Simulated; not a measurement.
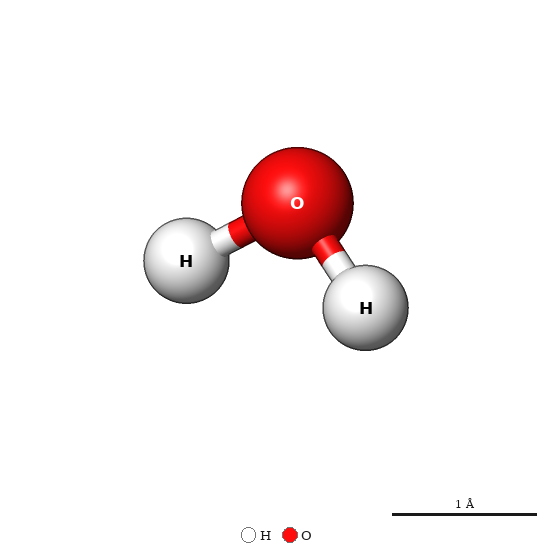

The computed structure is the end point of a PBE0-D4/def2-TZVP optimisation.

Identify the structure.

The molecule is H2O. The point group is C2v. Coordination: 1 O bent.

More results for the same structure follow; atom numbers are the same in all pictures, views and colours differ.

Shape

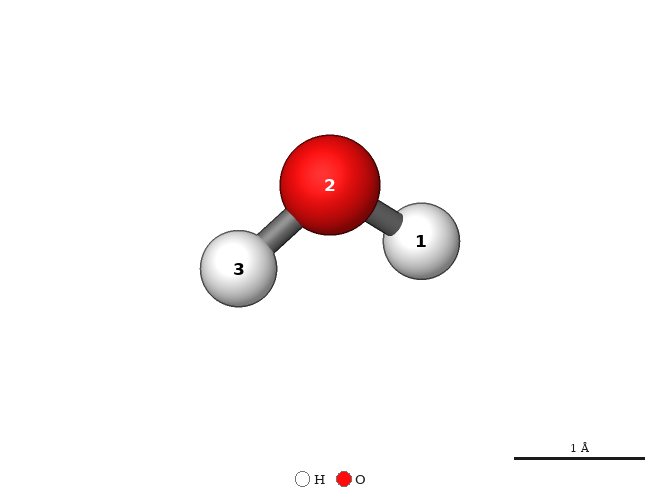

The atoms are numbered.

Which atoms are bonded, and how long are the bonds?

```csv
bond,length (Å)
H1–O2,0.960
O2–H3,0.960
```

Dipole moment

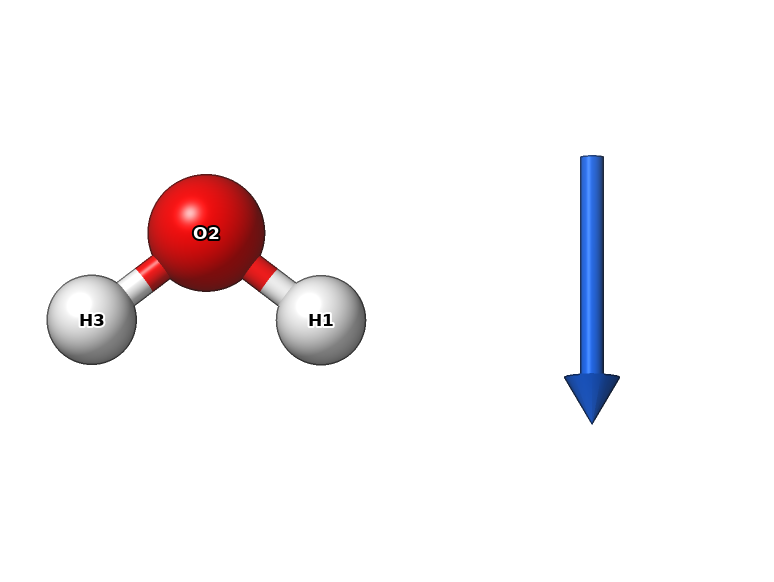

The arrow beside the molecule shows the direction of the dipole moment, from the negative to the positive end (its length means nothing). Properties computed with RKS PBE0-D4/def2-TZVP.

Question: Estimate the dipole moment.

Answer: 2.07 D; it points from the side of O2 to the side of H1, H3 (the outermost atoms at the two ends).

Charges

The questions are on Mulliken charges. Properties computed with RKS PBE0-D4/def2-TZVP.

List the Mulliken charges.

```csv
atom,value (e)
H1,0.32
O2,−0.65
H3,0.32
```

Electronic properties

Level of theory: CCSD(T)/CBS estimate, frozen core: CCSD(T) correlation extrapolated from def2-TZVPP and def2-QZVPP.

Question: Estimate the T1 diagnostic.

Answer: 0.008.

Mulliken values depend strongly on the basis set and can even reverse the polarity of a bond.

Wall times with 3 atoms in the input, where recorded: PBE0-D4/def2-TZVP vibrational analysis, 0.45 s; PBE0-D4/def2-TZVP relaxation, 0.5 s. They ran on 2 threads of AMD EPYC 9R45. Launch command: `dft run in.yaml --threads 2 --pin off --events-out ev --progress --plain --max-ram 4352MiB`. The times give a sense of scale, and aren't a controlled comparison. The hosts were shared with other jobs. The program was a development build.
